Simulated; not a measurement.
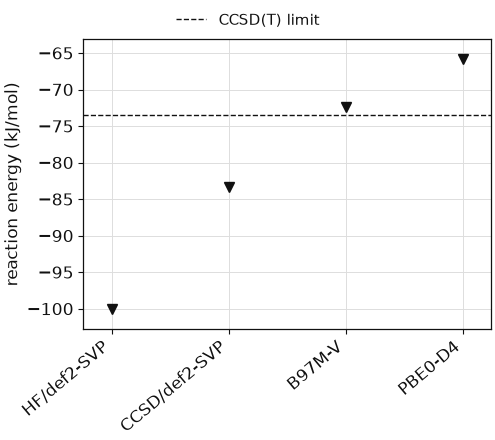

Electronic reaction energy of CH₆AlBO (B[CH2][AlH][OH]) + BH₂OF (OBF) → B₂H₃OF (BOBF) + CH₅AlO ([CH3][AlH][OH]) (SMILES in brackets) at several levels (functionals in def2-TZVPP unless a basis is named), isolated molecules at PBE0-D4 triple-zeta geometries, minima by their frequencies, no zero-point or thermal terms. The line is frozen-core CCSD(T) at the basis limit (MP2 extrapolated from triple and quadruple zeta, plus CCSD(T) less MP2 in a smaller set). The distance of HF/def2-SVP and CCSD/def2-SVP to the limit includes basis error.

**Which level comes closest to the line (CCSD(T) limit), and which misses most?**

Closest B97M-V (−72.4 kJ/mol), against −73.5 kJ/mol; farthest HF/def2-SVP (−100.0 kJ/mol).

**What range do the values span, the line included?**

From −100.0 kJ/mol (HF/def2-SVP) to −65.9 kJ/mol (PBE0-D4).

Note: one conformer of each flexible molecule.
